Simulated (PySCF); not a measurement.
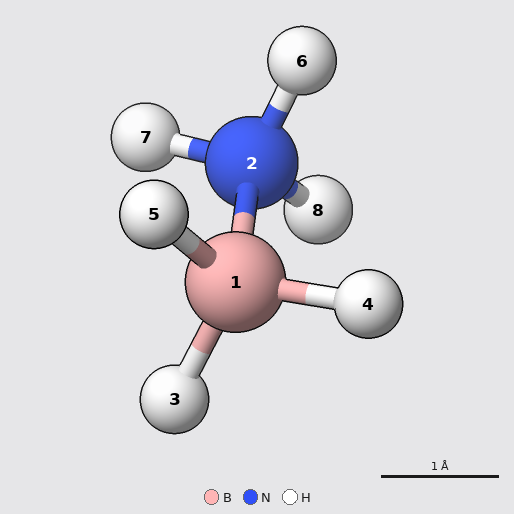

Orthographic view with a scale bar. The computed structure is the end point of a PBE0-D3(BJ)/def2-SVP optimisation. No frequency run is at hand to confirm it as a minimum.

Reconstruct the coordinates (Å) as seen: x to the right, y up, z towards the viewer, origin at the mean of the atomic positions.

```xyz
8
BH6N
B   -0.07  -0.52   0.64
N    0.07   0.50  -0.62
H   -0.60  -1.53   0.19
H    1.07  -0.71   1.04
H   -0.77   0.06   1.46
H    0.50   1.38  -0.34
H   -0.85   0.72  -1.02
H    0.64   0.10  -1.36
```

The PBE0-D3(BJ)/def2-SVP geometry optimisation behind this (8 atoms in its input) took 4.1 s of wall time on one thread of Arm Neoverse V1, with a peak memory of 0.28 GiB. The host was shared with other jobs.
